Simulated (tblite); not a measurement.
# Run report: C$_{5}$H$_{11}$N$_{3}$Si, geometry relaxation (part 1 of 4)

- system: C$_{5}$H$_{11}$N$_{3}$Si, SMILES C[Si](C)(C)c1cnn[nH]1
- method: GFN2-xTB geometry optimisation, gas phase (tblite 0.8.0)

It belongs to a series of runs on one base structure; here: COCH3 replaced by SiMe3.

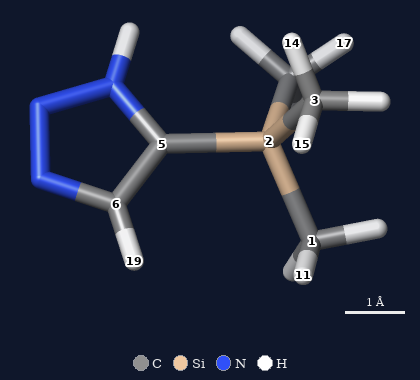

*The structure as given in the input (stick view, seen at a tilt; atoms are numbered from 1 in the order of the input).*

## The input
```
{"job": {"kind": "relax", "xc": "GFN2-xTB", "basis": "xTB"}, "charge": 0, "multiplicity": 1}
C     -1.385000     1.139600    -1.184900
Si    -0.532200    -0.091000    -0.061800
C     -1.365600     0.106300     1.608500
C     -0.702900    -1.835100    -0.706400
C      1.270900     0.227600     0.085100
C      1.944400     1.424200    -0.083300
N      3.259200     1.159700     0.107300
N      3.414300    -0.130600     0.380700
N      2.208300    -0.701500     0.357400
H     -1.032700     1.105400    -2.210800
H     -1.347800     2.156900    -0.719500
H     -2.479600     0.818700    -1.119300
H     -2.485800    -0.032300     1.519500
H     -0.917500    -0.561500     2.330200
H     -1.263100     1.191200     1.865000
H     -0.770000    -1.906700    -1.774900
H     -1.585200    -2.336900    -0.231800
H      0.211500    -2.425900    -0.392600
H      1.529500     2.407300    -0.308600
H      2.024100    -1.704600     0.537200
```

The first line tells a small driver script what to run in tblite; the rest is the geometry in Å.

Machine: 1 CPU thread, shared host.

Launched with:
```bash
OMP_NUM_THREADS=1 python <driver script> task.json out
```

## The program's output
```
step      E/eV     max force
  0    -727.56639    2.046
  1    -727.84365    0.821
  2    -727.92291    0.578
  3    -727.97913    0.687
  4    -728.01899    0.528
  5    -728.04489    0.420
  6    -728.07301    0.402
  7    -728.09559    0.325
  8    -728.10777    0.205
  9    -728.11261    0.145
 10    -728.11535    0.135
 11    -728.11763    0.113
 12    -728.11918    0.088
 13    -728.12018    0.070
 14    -728.12127    0.074
 15    -728.12277    0.101
 16    -728.12492    0.162
 17    -728.12752    0.180
 18    -728.12988    0.118
 19    -728.13155    0.110
 20    -728.13286    0.102
 21    -728.13441    0.151
 22    -728.13634    0.146
 23    -728.13834    0.147
 24    -728.14015    0.128
 25    -728.14178    0.137
 26    -728.14315    0.131
 27    -728.14394    0.063
 28    -728.14429    0.050
 29    -728.14458    0.049
 30    -728.14507    0.094
 31    -728.14592    0.121
 32    -728.14710    0.105
 33    -728.14813    0.065
 34    -728.14868    0.047
 35    -728.14897    0.054
 36    -728.14923    0.049
 37    -728.14945    0.034
 38    -728.14964    0.035
 39    -728.14983    0.053
 40    -728.15006    0.057
 41    -728.15030    0.039
 42    -728.15054    0.034
 43    -728.15082    0.045
 44    -728.15126    0.090
 45    -728.15199    0.126
 46    -728.15298    0.125
 47    -728.15398    0.080
 48    -728.15484    0.068
 49    -728.15562    0.087
 50    -728.15661    0.122
 51    -728.15795    0.118
 52    -728.15887    0.109
 53    -728.15410    0.353
 54    -728.15982    0.053
 55    -728.16012    0.042
 56    -728.16068    0.039
 57    -728.16083    0.037
 58    -728.16115    0.028
 59    -728.16125    0.026
 60    -728.16151    0.043
 61    -728.16175    0.061
 62    -728.16222    0.082
 63    -728.16288    0.087
 64    -728.16375    0.076
 65    -728.16439    0.047
 66    -728.16471    0.036
 67    -728.16495    0.036
 68    -728.16533    0.051
 69    -728.16585    0.067
 70    -728.16616    0.081
 71    -728.16654    0.098
 72    -728.16729    0.056
 73    -728.16768    0.038
 74    -728.16825    0.039
 75    -728.16846    0.046
 76    -728.16884    0.042
 77    -728.16917    0.040
 78    -728.16962    0.056
 79    -728.17006    0.061
 80    -728.17036    0.045
 81    -728.17049    0.038
 82    -728.17059    0.017
 83    -728.17062    0.010
 84    -728.17064    0.009
```

## Trajectory as extended XYZ (Å, eV, eV/Å), 41 of the 85 frames kept, from step=0 to step=84
```
20
Properties=species:S:1:pos:R:3:forces:R:3 step=0 energy=-727.56639
C    -1.3850    1.1396   -1.1849   -1.5780   0.3580   0.6460
Si   -0.5322   -0.0910   -0.0618   -0.4580   0.0020  -0.1260
C    -1.3656    0.1063    1.6085   -1.2830   1.0980  -0.1160
C    -0.7029   -1.8351   -0.7064    0.3150  -1.7280   1.0490
C     1.2709    0.2276    0.0851   -0.3470   0.2500  -0.1350
C     1.9444    1.4242   -0.0833    0.9000  -0.4800   0.2590
N     3.2592    1.1597    0.1073   -0.1010  -1.7340   0.3720
N     3.4143   -0.1306    0.3807   -0.5190   1.8230  -0.4930
N     2.2083   -0.7015    0.3574    0.3750   0.1920   0.0990
H    -1.0327    1.1054   -2.2108   -0.2380   0.3440   0.1720
H    -1.3478    2.1569   -0.7195    0.0650  -0.7900  -0.8580
H    -2.4796    0.8187   -1.1193    1.2810   0.6270  -0.5520
H    -2.4858   -0.0323    1.5195    1.3370  -0.2110   0.2930
H    -0.9175   -0.5615    2.3302   -0.3230   0.2690   0.3690
H    -1.2631    1.1912    1.8650    0.1140  -1.0620   0.3560
H    -0.7700   -1.9067   -1.7749   -0.1350  -0.0680  -0.2730
H    -1.5852   -2.3369   -0.2318    0.7880   0.3320  -0.6350
H     0.2115   -2.4259   -0.3926   -1.1080   0.3860  -0.4230
H     1.5295    2.4073   -0.3086    0.4710  -0.6510   0.1400
H     2.0241   -1.7046    0.5372    0.4440   1.0450  -0.1450
20
Properties=species:S:1:pos:R:3:forces:R:3 step=2 energy=-727.92291
C    -1.4194    1.1457   -1.1751    0.2230  -0.1160  -0.1090
Si   -0.5484   -0.0946   -0.0657   -0.2520  -0.1970  -0.0580
C    -1.3898    0.1269    1.6084    0.2880  -0.1240  -0.0030
C    -0.6958   -1.8730   -0.6890   -0.0810   0.1750  -0.2560
C     1.2633    0.2343    0.0815   -0.2540   0.0500  -0.0560
C     1.9586    1.4126   -0.0773    0.1590  -0.1250   0.0790
N     3.2628    1.1330    0.1143    0.1370   0.3720  -0.0380
N     3.4094   -0.1019    0.3722    0.1220  -0.3410   0.0560
N     2.2111   -0.6905    0.3584    0.0200   0.3640  -0.0320
H    -1.0432    1.1171   -2.1994   -0.2620   0.2540   0.2380
H    -1.3465    2.1387   -0.7440    0.0050   0.0600  -0.3190
H    -2.4518    0.8369   -1.1372   -0.3580   0.2170  -0.3980
H    -2.4547   -0.0401    1.5286   -0.0710  -0.2310   0.1730
H    -0.9322   -0.5470    2.3369   -0.3820   0.3780   0.1060
H    -1.2595    1.1663    1.8796    0.0790  -0.0050   0.4740
H    -0.7738   -1.9093   -1.7751   -0.0610  -0.1040   0.1720
H    -1.5674   -2.3326   -0.2478   -0.0740  -0.2700  -0.1000
H     0.1854   -2.4218   -0.4023    0.0650  -0.4090   0.0150
H     1.5474    2.3849   -0.3035    0.3820  -0.2680   0.0690
H     2.0393   -1.6750    0.5335    0.3150   0.3200  -0.0140
20
Properties=species:S:1:pos:R:3:forces:R:3 step=4 energy=-728.01899
C    -1.4245    1.1407   -1.1751   -0.0240  -0.0510  -0.0130
Si   -0.5687   -0.1071   -0.0704    0.1770  -0.0070   0.0480
C    -1.3862    0.1304    1.6074    0.0270  -0.0040   0.0450
C    -0.6964   -1.8812   -0.6937   -0.0470   0.0240   0.0080
C     1.2506    0.2400    0.0773    0.0740   0.0280   0.0070
C     1.9717    1.4020   -0.0707    0.1150   0.1190  -0.0150
N     3.2748    1.1395    0.1160    0.0480   0.0180   0.0040
N     3.4140   -0.1054    0.3713    0.0080   0.0250   0.0290
N     2.2114   -0.6663    0.3568    0.0790  -0.1020   0.0070
H    -1.0614    1.1371   -2.1859    0.0560   0.0700  -0.3350
H    -1.3452    2.1368   -0.7727    0.0170   0.2560  -0.0040
H    -2.4625    0.8586   -1.1698   -0.4460   0.1300  -0.2510
H    -2.4460   -0.0572    1.5432   -0.2300  -0.0900   0.0840
H    -0.9593   -0.5214    2.3501    0.0130  -0.1000   0.3380
H    -1.2532    1.1562    1.9150    0.0150   0.1620   0.2590
H    -0.7794   -1.9171   -1.7687   -0.0420  -0.0960  -0.1910
H    -1.5653   -2.3482   -0.2608   -0.1910  -0.2820  -0.0200
H     0.1771   -2.4447   -0.4061    0.0830  -0.2950   0.0070
H     1.5781    2.3626   -0.2978    0.1210   0.3300  -0.0590
H     2.0652   -1.6447    0.5316    0.1480  -0.1360   0.0530
20
Properties=species:S:1:pos:R:3:forces:R:3 step=6 energy=-728.07301
C    -1.4349    1.1372   -1.1793   -0.2840   0.1950  -0.2080
Si   -0.5725   -0.1149   -0.0701    0.0870   0.1360   0.0680
C    -1.3850    0.1332    1.6145   -0.1720   0.0220   0.3300
C    -0.6995   -1.8918   -0.6960   -0.0280  -0.3160   0.0530
C     1.2509    0.2465    0.0752    0.1960   0.0730   0.0080
C     1.9855    1.4040   -0.0680    0.0000   0.2130  -0.0710
N     3.2872    1.1436    0.1179   -0.0130  -0.0950   0.0220
N     3.4189   -0.1050    0.3726    0.0580   0.1430   0.0210
N     2.2158   -0.6554    0.3559    0.1000  -0.2620   0.0300
H    -1.0708    1.1551   -2.1964    0.0730  -0.0700  -0.1610
H    -1.3436    2.1489   -0.7937   -0.0320  -0.0500   0.0400
H    -2.4940    0.8841   -1.2092    0.0420   0.1460  -0.0870
H    -2.4514   -0.0738    1.5589    0.0400   0.0930   0.0310
H    -0.9775   -0.5097    2.3806    0.1000  -0.1570   0.1580
H    -1.2488    1.1571    1.9555   -0.0940  -0.0410  -0.0130
H    -0.7859   -1.9288   -1.7753    0.0060  -0.0550  -0.0560
H    -1.5740   -2.3762   -0.2727   -0.0010  -0.0820  -0.0750
H     0.1730   -2.4782   -0.4097   -0.1470  -0.0330  -0.0780
H     1.6084    2.3692   -0.2978    0.0460   0.3750  -0.0680
H     2.0931   -1.6343    0.5340    0.0230  -0.2350   0.0550
20
Properties=species:S:1:pos:R:3:forces:R:3 step=8 energy=-728.10777
C    -1.4523    1.1439   -1.1948   -0.0320   0.0610  -0.1000
Si   -0.5723   -0.1133   -0.0662   -0.1390   0.0670   0.0180
C    -1.3894    0.1333    1.6374   -0.0160  -0.0570   0.1370
C    -0.7047   -1.9108   -0.6973   -0.0350  -0.0440   0.0210
C     1.2621    0.2536    0.0743   -0.0240   0.0250  -0.0270
C     1.9948    1.4170   -0.0702   -0.0150   0.0450  -0.0380
N     3.2957    1.1449    0.1199    0.0070   0.0500   0.0060
N     3.4265   -0.1002    0.3757    0.0690   0.0470   0.0160
N     2.2245   -0.6577    0.3559    0.0460  -0.1130   0.0230
H    -1.0734    1.1632   -2.2129    0.0150  -0.1010   0.0240
H    -1.3450    2.1561   -0.8053   -0.0720  -0.1360   0.0070
H    -2.5177    0.9100   -1.2420    0.1770   0.1020  -0.0120
H    -2.4560   -0.0797    1.5722    0.1050   0.1360   0.0510
H    -0.9847   -0.5107    2.4109    0.0620  -0.0900  -0.0060
H    -1.2519    1.1573    1.9838   -0.1290  -0.1000  -0.0730
H    -0.7898   -1.9407   -1.7817    0.0270  -0.0290   0.0880
H    -1.5823   -2.4025   -0.2845    0.0410   0.0110  -0.0600
H     0.1643   -2.5062   -0.4160   -0.1440   0.0340  -0.0660
H     1.6331    2.3958   -0.3016    0.0820   0.0700  -0.0040
H     2.1136   -1.6425    0.5393   -0.0260   0.0230  -0.0040
20
Properties=species:S:1:pos:R:3:forces:R:3 step=10 energy=-728.11535
C    -1.4552    1.1470   -1.2020    0.1110  -0.0730   0.0250
Si   -0.5778   -0.1098   -0.0643   -0.0350  -0.0250   0.0080
C    -1.3898    0.1297    1.6475    0.0740  -0.0660  -0.0370
C    -0.7079   -1.9141   -0.6965   -0.0420   0.1180   0.0090
C     1.2645    0.2550    0.0731   -0.0700  -0.0040  -0.0290
C     1.9957    1.4212   -0.0725   -0.0010  -0.0260  -0.0070
N     3.2971    1.1470    0.1206    0.0000   0.0640  -0.0020
N     3.4305   -0.0969    0.3771   -0.0020   0.0030   0.0090
N     2.2282   -0.6597    0.3561   -0.0110   0.0240   0.0000
H    -1.0721    1.1590   -2.2168    0.0330  -0.0660  -0.0090
H    -1.3488    2.1525   -0.8060   -0.0280  -0.0010   0.0020
H    -2.5160    0.9193   -1.2487    0.0000   0.0340  -0.0330
H    -2.4539   -0.0739    1.5774   -0.0160   0.0450   0.0670
H    -0.9818   -0.5169    2.4171    0.0360  -0.0580  -0.0090
H    -1.2592    1.1539    1.9855   -0.0590  -0.0170   0.0040
H    -0.7892   -1.9444   -1.7796    0.0070  -0.0040   0.0240
H    -1.5834   -2.4076   -0.2890   -0.0420  -0.0100  -0.0130
H     0.1568   -2.5105   -0.4198   -0.0290  -0.0050  -0.0010
H     1.6414    2.4059   -0.3029    0.0830  -0.0450   0.0130
H     2.1155   -1.6460    0.5406   -0.0100   0.1120  -0.0210
20
Properties=species:S:1:pos:R:3:forces:R:3 step=13 energy=-728.12018
C    -1.4498    1.1432   -1.2043   -0.0170   0.0020   0.0000
Si   -0.5827   -0.1105   -0.0620    0.0550  -0.0150   0.0110
C    -1.3858    0.1226    1.6514   -0.0310   0.0060   0.0110
C    -0.7140   -1.9095   -0.6947   -0.0210  -0.0490  -0.0090
C     1.2618    0.2563    0.0695    0.0150   0.0350  -0.0140
C     1.9965    1.4210   -0.0745    0.0040   0.0240  -0.0050
N     3.2974    1.1515    0.1214   -0.0110  -0.0080   0.0030
N     3.4314   -0.0929    0.3786   -0.0290   0.0090   0.0070
N     2.2288   -0.6542    0.3553   -0.0200   0.0100  -0.0040
H    -1.0670    1.1498   -2.2194    0.0580  -0.0380   0.0110
H    -1.3525    2.1495   -0.8076    0.0450   0.0080  -0.0220
H    -2.5134    0.9283   -1.2574    0.0000  -0.0330  -0.0250
H    -2.4529   -0.0676    1.5882   -0.0160  -0.0510   0.0400
H    -0.9768   -0.5260    2.4196    0.0190  -0.0190  -0.0260
H    -1.2678    1.1487    1.9881    0.0440  -0.0130   0.0300
H    -0.7887   -1.9460   -1.7769   -0.0180   0.0390  -0.0300
H    -1.5885   -2.4108   -0.2936   -0.0540   0.0260   0.0010
H     0.1480   -2.5124   -0.4219   -0.0080   0.0220   0.0380
H     1.6549    2.4081   -0.3027    0.0000   0.0260  -0.0150
H     2.1160   -1.6384    0.5397   -0.0140   0.0170  -0.0040
20
Properties=species:S:1:pos:R:3:forces:R:3 step=15 energy=-728.12277
C    -1.4468    1.1400   -1.2053   -0.0430   0.0320  -0.0310
Si   -0.5803   -0.1130   -0.0595   -0.0820   0.0310  -0.0070
C    -1.3854    0.1183    1.6541   -0.0450   0.0150   0.0460
C    -0.7203   -1.9100   -0.6948   -0.0030  -0.0590  -0.0100
C     1.2609    0.2603    0.0658    0.0190   0.0420   0.0000
C     1.9973    1.4237   -0.0763    0.0090   0.0490  -0.0100
N     3.2968    1.1542    0.1222    0.0210  -0.0060   0.0090
N     3.4290   -0.0901    0.3805    0.0190   0.0070   0.0080
N     2.2268   -0.6487    0.3543   -0.0030  -0.0160   0.0020
H    -1.0577    1.1402   -2.2199    0.0350  -0.0190   0.0610
H    -1.3499    2.1492   -0.8112    0.0520  -0.0450  -0.0470
H    -2.5130    0.9304   -1.2659    0.0680  -0.0420  -0.0060
H    -2.4548   -0.0695    1.5995    0.0350  -0.0650   0.0090
H    -0.9718   -0.5336    2.4186    0.0010   0.0100  -0.0350
H    -1.2685    1.1445    1.9936    0.0630  -0.0410   0.0230
H    -0.7904   -1.9430   -1.7783   -0.0190   0.0290   0.0060
H    -1.5980   -2.4105   -0.2963   -0.0110   0.0480  -0.0180
H     0.1421   -2.5121   -0.4188   -0.0360   0.0080   0.0250
H     1.6638    2.4116   -0.3041   -0.0490   0.0810  -0.0340
H     2.1150   -1.6313    0.5386   -0.0320  -0.0590   0.0090
20
Properties=species:S:1:pos:R:3:forces:R:3 step=17 energy=-728.12752
C    -1.4417    1.1348   -1.2086    0.0120   0.0030  -0.0320
Si   -0.5813   -0.1156   -0.0550   -0.1700   0.0590  -0.0140
C    -1.3871    0.1102    1.6614    0.0170  -0.0110   0.0240
C    -0.7332   -1.9124   -0.6956    0.0160   0.0670   0.0120
C     1.2595    0.2713    0.0585   -0.0150   0.0210   0.0230
C     1.9994    1.4335   -0.0809    0.0080   0.0230  -0.0030
N     3.2970    1.1595    0.1244    0.0320   0.0240   0.0070
N     3.4249   -0.0843    0.3848    0.0410  -0.0020   0.0000
N     2.2222   -0.6395    0.3525    0.0030  -0.0190   0.0090
H    -1.0350    1.1186   -2.2163    0.0030   0.0190   0.0480
H    -1.3401    2.1460   -0.8214    0.0340  -0.0450  -0.0580
H    -2.5074    0.9291   -1.2820    0.0690  -0.0360   0.0030
H    -2.4570   -0.0791    1.6225    0.0570  -0.0590  -0.0300
H    -0.9609   -0.5488    2.4128   -0.0120   0.0230   0.0000
H    -1.2639    1.1338    2.0058    0.0570  -0.0390   0.0300
H    -0.7952   -1.9340   -1.7809   -0.0080  -0.0170   0.0560
H    -1.6187   -2.4049   -0.3025    0.0370   0.0430  -0.0400
H     0.1284   -2.5104   -0.4098   -0.0640  -0.0480  -0.0090
H     1.6761    2.4246   -0.3098   -0.0730   0.0670  -0.0370
H     2.1089   -1.6216    0.5368   -0.0440  -0.0720   0.0100
```
